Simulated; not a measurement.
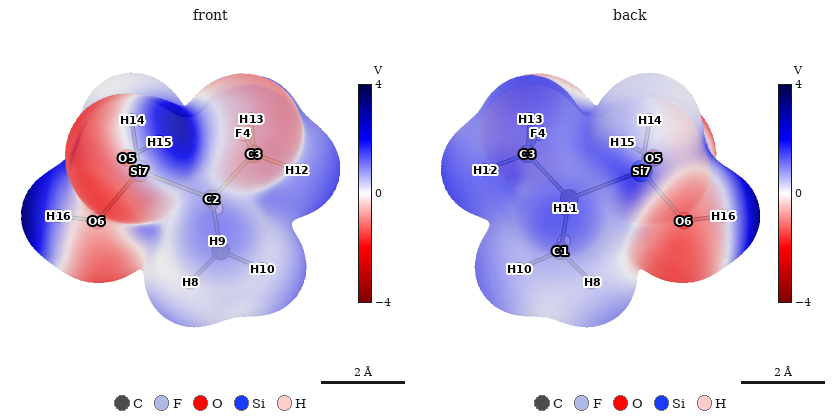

Figure 1: C3H9FO2Si (SMILES C[C@H](CF)[SiH](O)O). The electrostatic potential painted on the density surface at 0.004 e/bohr³, seen from the front and from behind; the colour scale runs from red (negative) to blue (positive).

Geometry: r2SCAN-D4/def2-SVP.

The calculation used isolated molecule in a Gaussian basis; Kohn-Sham density functional theory, functional PBE0.

```xyz
16

C     1.8084    0.5741    1.9516
C     0.3659    0.9086    2.3500
C    -0.0229    0.2825    3.6740
F    -0.1302   -1.1122    3.5209
O    -0.6874   -1.2609    0.7007
O    -0.4128    1.1998   -0.3655
Si   -0.8400    0.3667    1.0037
H     2.0652    1.0249    0.9813
H     1.9377   -0.5155    1.8562
H     2.5296    0.9369    2.7039
H     0.2496    2.0045    2.4627
H     0.7348    0.4574    4.4591
H    -1.0015    0.6463    4.0332
H    -2.2422    0.6978    1.4104
H    -0.5560   -1.7776    1.5084
H    -0.8273    0.9240   -1.1911
```

### Describe the electrostatic potential map.

The most negative region (about −1.7 V) lies over O5, the most positive (about +3.3 V) over H16. O5 is a likely acceptor of a hydrogen bond.

### How polar is the molecule by this calculation?

Its dipole moment is 1.66 D.

The run behind this (16 atoms in its input) took 3.6 s of wall time on 4 threads of Intel Xeon 6975P-C (Granite Rapids). Launch command: `dft run input.yaml --threads 4 --pin off --max-ram 7830MiB --events-out events.jsonl --progress --plain --runs-dir runs`. The host was shared, so the time is rough. The program was a development build.
